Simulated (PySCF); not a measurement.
NMR shielding calculation, with input and output: C$_{7}$H$_{4}$FN

The run: NMR shielding calculation of C$_{7}$H$_{4}$FN. Method and program: GIAO PBE0/pcseg-1 NMR shielding, non-relativistic, gas phase (PySCF 2.14.0).

The geometry comes from this level: GFN2-xTB. It belongs to a series of runs on one base structure; here: PBE0/pcseg-1; damp 0.3. Figures and captions count atoms from 1; the log counts them from 0 in places.

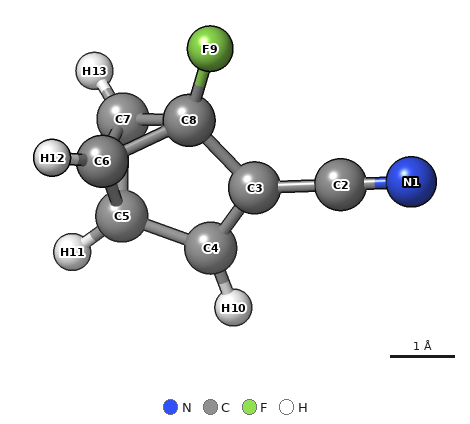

*The input geometry (ball-and-stick view, seen at a tilt; atoms are numbered from 1 in the order of the input).*

Bond lengths as drawn: C–C 1.34 to 1.52 Å, C–F 1.35 Å, C–H 1.07 to 1.08 Å and C–N 1.15 Å.

**Input**
```
{"job": {"kind": "nmr", "xc": "PBE0", "basis": "pcseg-1", "pop": false, "scf": {"damp": 0.3}}, "charge": 0, "multiplicity": 1}
N      1.958038     3.011067    -0.504753
C      1.279393     2.110742    -0.292548
C      0.454588     1.012483    -0.035954
C     -0.675187     0.919452     0.686802
C     -1.099697    -0.497475     0.594571
C     -0.658744    -1.065424    -0.743864
C      0.129118    -1.378739     0.447974
C      0.673917    -0.380787    -0.547292
F      1.733084    -0.676936    -1.325500
H     -1.188036     1.688739     1.228944
H     -1.987854    -0.858060     1.087011
H     -1.120982    -1.620317    -1.531010
H      0.497974    -2.264258     0.917892
```

The first line tells a small driver script what to run in PySCF; the rest is the geometry in Å.

Hardware: 1 CPU thread, shared host.

Run as:
```bash
OMP_NUM_THREADS=1 python <driver script> task.json out
```

**What the program printed**
```
damping 0.30 in the first 6 cycles
final grid: 122544 points
cycle   1  E = -422.9807676462  dE =  2.030e+00  |g| = 5.317e-01  |ddm| = 4.399e+00
cycle   2  E = -422.9727107602  dE =  8.057e-03  |g| = 5.855e-01  |ddm| = 1.113e+00
cycle   3  E = -422.9200088647  dE =  5.270e-02  |g| = 7.572e-01  |ddm| = 1.227e+00
cycle   4  E = -422.8077077007  dE =  1.123e-01  |g| = 1.017e+00  |ddm| = 1.773e+00
cycle   5  E = -422.6472104970  dE =  1.605e-01  |g| = 1.333e+00  |ddm| = 2.210e+00
cycle   6  E = -418.4619824203  dE =  4.185e+00  |g| = 3.261e+00  |ddm| = 4.270e+00
cycle   7  E = -373.3726355946  dE =  4.509e+01  |g| = 1.040e+01  |ddm| = 1.695e+02
cycle   8  E = -419.7567400592  dE = -4.638e+01  |g| = 3.533e+00  |ddm| = 1.693e+02
cycle   9  E = -422.2497705722  dE = -2.493e+00  |g| = 1.591e+00  |ddm| = 4.041e+00
cycle  10  E = -422.8562936026  dE = -6.065e-01  |g| = 8.624e-01  |ddm| = 2.485e+00
cycle  11  E = -423.0118422887  dE = -1.555e-01  |g| = 3.603e-01  |ddm| = 1.051e+00
cycle  12  E = -423.0399063491  dE = -2.806e-02  |g| = 1.454e-01  |ddm| = 5.108e-01
cycle  13  E = -423.0445166576  dE = -4.610e-03  |g| = 5.036e-02  |ddm| = 1.762e-01
cycle  14  E = -423.0450310693  dE = -5.144e-04  |g| = 1.707e-02  |ddm| = 5.862e-02
cycle  15  E = -423.0450827086  dE = -5.164e-05  |g| = 2.720e-03  |ddm| = 2.125e-02
cycle  16  E = -423.0450841225  dE = -1.414e-06  |g| = 1.118e-03  |ddm| = 3.962e-03
cycle  17  E = -423.0450844047  dE = -2.822e-07  |g| = 2.918e-04  |ddm| = 1.119e-03
cycle  18  E = -423.0450844252  dE = -2.050e-08  |g| = 7.954e-05  |ddm| = 4.477e-04
cycle  19  E = -423.0450844267  dE = -1.520e-09  |g| = 2.425e-05  |ddm| = 1.341e-04
cycle  20  E = -423.0450844269  dE = -1.380e-10  |g| = 9.898e-06  |ddm| = 3.461e-05
converged SCF energy = -423.0450844269

GIAO shielding tensors (ppm)
atom      isotropic    diamagn.    paramagn.     s11        s22        s33       span
  0 N      -41.676     337.329    -379.005   -189.699   -147.300    211.971    401.671
  1 C       84.600     257.002    -172.402    -21.721    -19.769    295.291    317.012
  2 C       72.379     256.152    -183.773    -22.783     94.053    145.868    168.652
  3 C       38.983     245.773    -206.790    -75.508     37.660    154.796    230.304
  4 C      168.332     248.693     -80.360    131.992    146.382    226.623     94.630
  5 C      137.834     249.843    -112.008     22.933    185.497    205.073    182.140
  6 C      137.826     249.811    -111.985     22.910    185.492    205.077    182.167
  7 C      105.840     231.719    -125.878     53.665     82.528    181.329    127.665
  8 F      385.863     468.506     -82.643    362.061    368.566    426.962     64.901
  9 H       25.070      29.958      -4.888     23.631     24.818     26.760      3.129
 10 H       30.262      30.449      -0.187     24.429     26.940     39.418     14.990
 11 H       27.459      31.414      -3.955     21.546     25.944     34.886     13.340
 12 H       27.461      31.410      -3.949     21.549     25.946     34.889     13.340
```

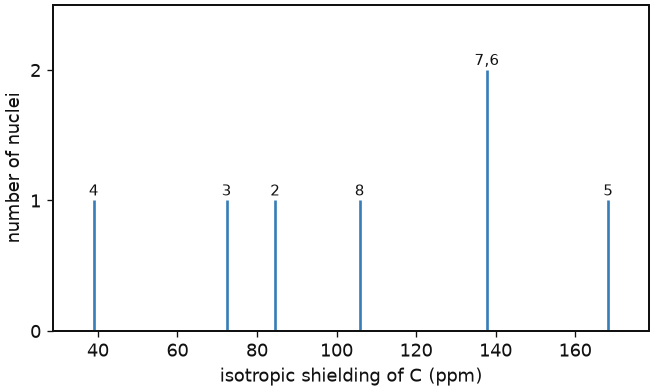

*Isotropic shieldings of the carbon nuclei in this fixed geometry, labelled by atom number; shielding grows to the right, so chemical shift grows to the left.*

The least shielded is C4 (39.0 ppm), the most shielded C5 (168.3 ppm).

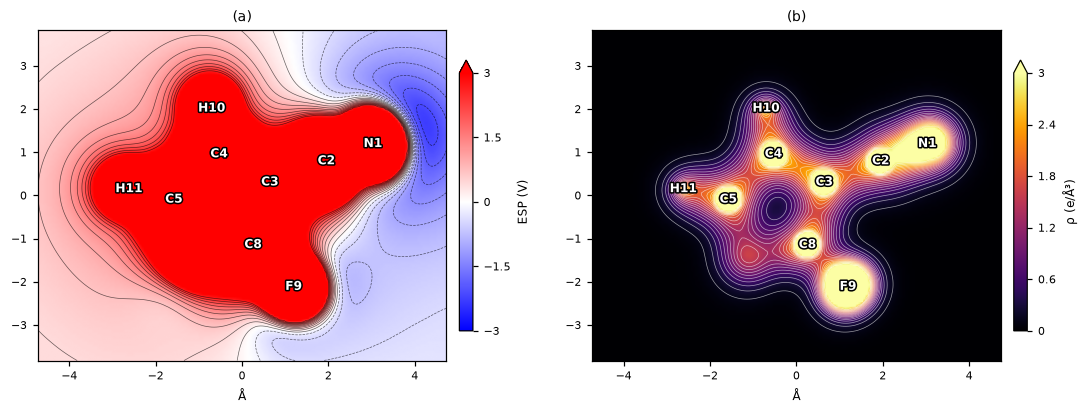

*(a) electrostatic potential; (b) total electron density on the plane of atoms C3, C4 and H10.*

Atoms in the plane: N, C, F and H. C–N (1.15 Å): ρ at the midpoint is about 3.5 e/Å³. C–H (1.07 Å): ρ is about 2.1 e/Å³ halfway.

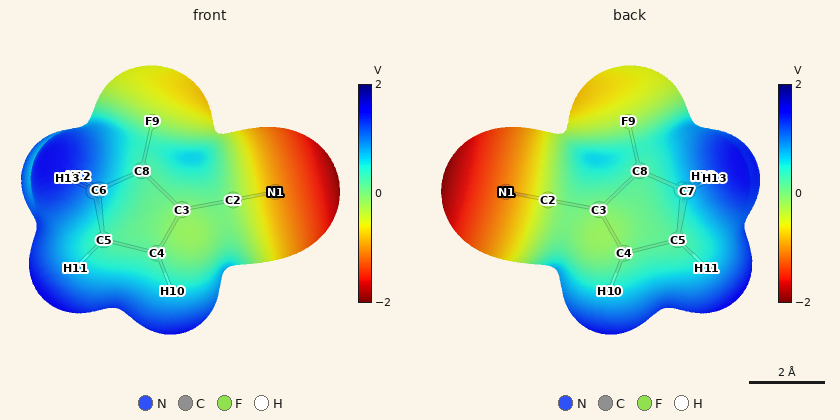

*The electrostatic potential painted on the density surface at 0.002 e/bohr³, seen face on and from behind; the colour scale runs from red (negative) to blue (positive).*

**Key numbers**

```json
{"quantity": "outcome", "value": "converged"}
{"quantity": "total energy", "value": "−423.045084 hartree"}
{"quantity": "HOMO", "value": "−7.40 eV"}
{"quantity": "LUMO", "value": "−1.73 eV"}
{"quantity": "dipole moment", "value": "6.07 D"}
{"quantity": "isotropic shielding, N", "value": "−41.7 ppm"}
{"quantity": "isotropic shielding, C", "value": "39.0 to 168.3 ppm"}
{"quantity": "isotropic shielding, F", "value": "385.9 ppm"}
{"quantity": "isotropic shielding, H", "value": "25.1 to 30.3 ppm"}
{"quantity": "wall time", "value": "30 s"}
{"quantity": "peak memory", "value": "0.75 GiB"}
```

**Remarks**

Settings chosen away from the usual ones: PBE0/pcseg-1; damp 0.3.

Hardware used: one thread of AMD EPYC 7R43. The machine was shared with other jobs.
